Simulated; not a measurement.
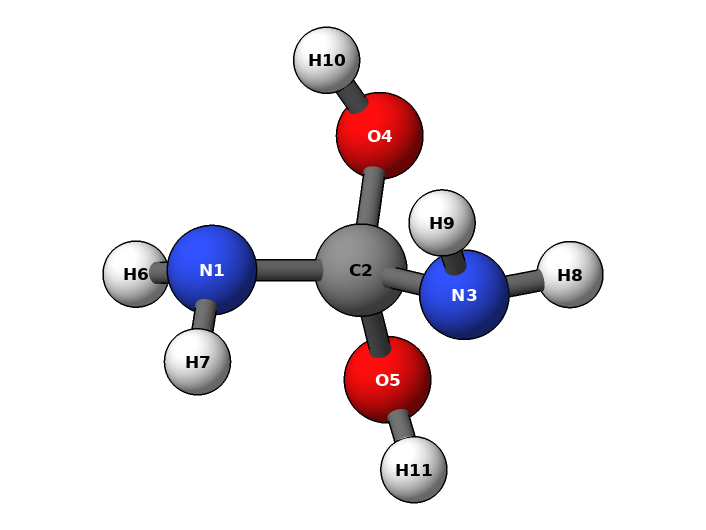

The questions are on Mulliken charges. The geometry was computed by an optimisation with PBE0-D4/def2-TZVP. Method: RKS B3LYP-D4/def2-TZVPP.

Give the Mulliken charges atom by atom.

```json
{"atom": "N1", "value (e)": "−0.35"}
{"atom": "C2", "value (e)": "0.39"}
{"atom": "N3", "value (e)": "−0.35"}
{"atom": "O4", "value (e)": "−0.31"}
{"atom": "O5", "value (e)": "−0.31"}
{"atom": "H6", "value (e)": "0.14"}
{"atom": "H7", "value (e)": "0.13"}
{"atom": "H8", "value (e)": "0.14"}
{"atom": "H9", "value (e)": "0.13"}
{"atom": "H10", "value (e)": "0.18"}
{"atom": "H11", "value (e)": "0.18"}
```

Mulliken values depend strongly on the basis set and can even reverse the polarity of a bond.

Cost: the B3LYP-D4/def2-TZVPP single point behind this (11 atoms in its input) needed 3.1 s (wall time) on 4 threads of Arm Neoverse V2. The host was shared, and the program was a development build.
